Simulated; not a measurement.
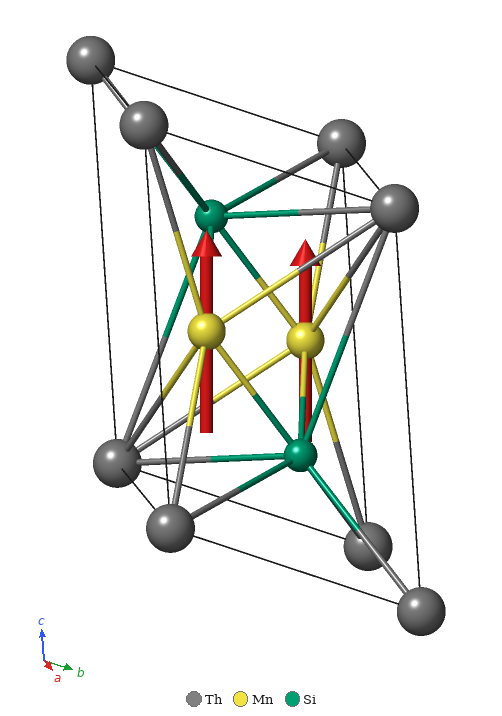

Shown here is a ball-and-stick view of the crystal, taken slightly off an axis. One cell (the run's own, in a reduced setting) is framed, with atoms on its boundary repeated. Arrows are the site magnetic moments above 0.25 μB (those induced on non-metal atoms are left out); longer means larger, and red and blue are up and down (without spin-orbit coupling the axis itself is arbitrary).

This is the state reached for ThMn2Si2. Level of theory and settings: DFT PBEsol, scalar-relativistic, plane waves, PAW, plane-wave cutoff 420 eV, k-points about 0.22 Å⁻¹ apart, Gaussian smearing of 0.05 eV, collinear spins.

**Name the magnetic order and give the moments.**

Ferromagnetic (within this cell). Site moments: 2 Mn +1.7 μB. The net spin moment of the whole cell is 3.5 μB.

Origin of the cell: a structure type known for this compound. It was relaxed at fixed volume with DFT PBEsol, scalar-relativistic, plane waves, PAW.

A run of the PBEsol fixed-volume relaxation behind this (5 atoms in its input) took 30 s (wall time) on 4 threads of Arm Neoverse V1, with a peak memory of 0.72 GiB. The host was shared, and the program was a development build.
